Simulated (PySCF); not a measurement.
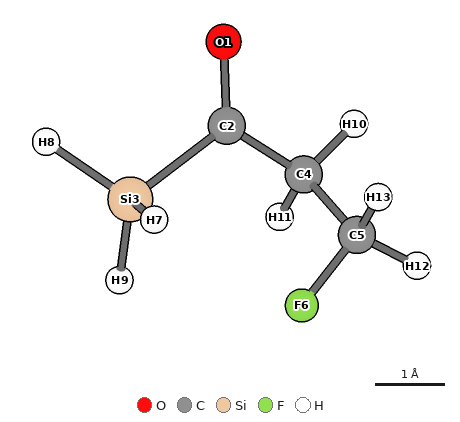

C$_{3}$H$_{7}$FOSi, before the relaxation. A ball-and-stick model, seen at a tilt.

The start comes from GFN2-xTB. Its atoms were then displaced at random by about 0.01 Å.

Level of theory: PBE0-D3(BJ)/def2-SVP geometry optimisation, gas phase in PySCF 2.14.0, density-fitted response routines.

```xyz
13

O     0.7463   -1.3091    1.7039
C     0.5287   -0.6841    0.6677
Si    1.7542    0.6657    0.0601
C    -0.6702   -0.9488   -0.1732
C    -1.5850    0.2827   -0.2575
F    -0.9436    1.2965   -0.9373
H     1.3395    1.9364    0.6342
H     3.0915    0.2809    0.5951
H     1.7613    0.6821   -1.3718
H    -1.2838   -1.7710    0.2766
H    -0.3918   -1.2285   -1.1680
H    -2.5070    0.0863   -0.7799
H    -1.8342    0.6940    0.7397
```

> Where does the relaxation end?

After 8 geometry steps the energy has fallen by 0.159 eV. The largest moves after the best rigid fit, 0.18 Å, are those of H7 and H13. By element the largest moves are H 0.18 Å, O 0.15 Å, F 0.09 Å, Si 0.07 Å, C 0.06 Å. Near-neighbour distances that change, for instance: Si3–H9 1.432 → 1.492 Å, Si3–H7 1.455 → 1.491 Å, C4–H11 1.070 → 1.103 Å, C2–C4 1.488 → 1.517 Å. Bond angles that change, for instance: C2–Si3–H9 109.1° → 112.5°, Si3–C2–C4 117.4° → 120.6°, C5–C4–H10 106.5° → 109.6°.

The structure at the end:

```xyz
13

O     0.6872   -1.1723    1.7428
C     0.5126   -0.6453    0.6677
Si    1.8254    0.6538    0.0559
C    -0.7232   -0.9433   -0.1607
C    -1.6390    0.2597   -0.2646
F    -0.9726    1.3106   -0.8570
H     1.5042    1.9599    0.7004
H     3.1562    0.1772    0.5306
H     1.8354    0.8001   -1.4288
H    -1.2608   -1.7769    0.3184
H    -0.4173   -1.2493   -1.1758
H    -2.5268    0.0242   -0.8736
H    -1.9755    0.5847    0.7345
```

After the run, drawn alike:

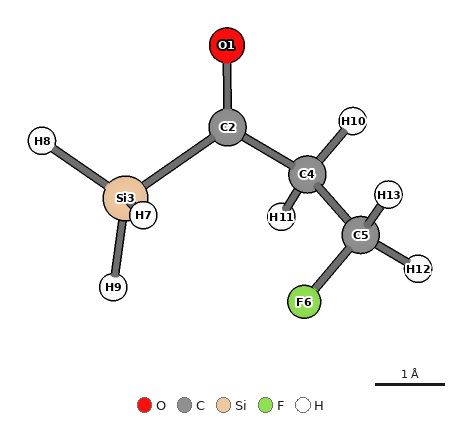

Cost: the PBE0-D3(BJ)/def2-SVP geometry optimisation behind this (13 atoms in its input) took 56 s on one thread of Arm Neoverse V1, with a peak memory of 0.51 GiB. The host was shared with other jobs, which can slow a run.
